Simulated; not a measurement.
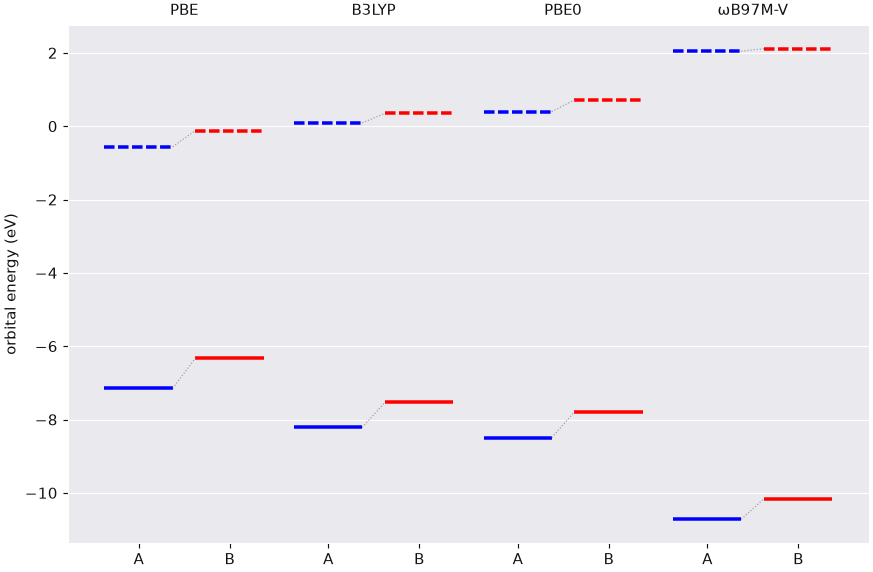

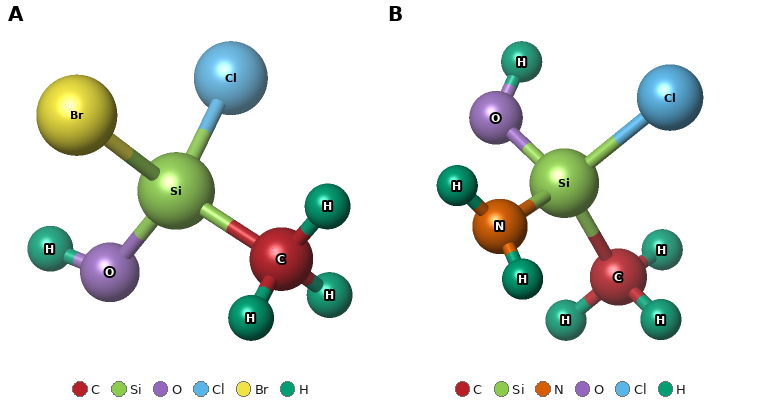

One change: A, CH₄BrClOSi (SMILES C[Si@](O)(Cl)Br), becomes B, CH₆ClNOSi (SMILES C[Si@](N)(O)Cl). Br on Si is replaced by NH₂. HOMO (solid) and LUMO (dashed) computed in def2-TZVPP at PBE0-D4/def2-TZVP geometries, both minima by their frequencies, gas phase. Empty levels above zero depend strongly on the basis.

> What does the change do to HOMO and LUMO?

PBE: the HOMO rises by 0.82 eV, the LUMO rises by 0.44 eV, and the separation goes from 6.59 to 6.21 eV. B3LYP: the HOMO rises by 0.68 eV, the LUMO rises by 0.26 eV, and the separation goes from 8.30 to 7.88 eV. PBE0: the HOMO rises by 0.70 eV, the LUMO rises by 0.32 eV, and the separation goes from 8.89 to 8.51 eV. ωB97M-V: the HOMO rises by 0.56 eV, the LUMO rises by 0.07 eV, and the separation goes from 12.77 to 12.27 eV.

> Do the functionals agree on the effect?

They agree on the direction for both levels; the HOMO shift lies between 0.56 and 0.82 eV and the LUMO shift between 0.07 and 0.44 eV, while the separations themselves differ by up to 6.2 eV between functionals.
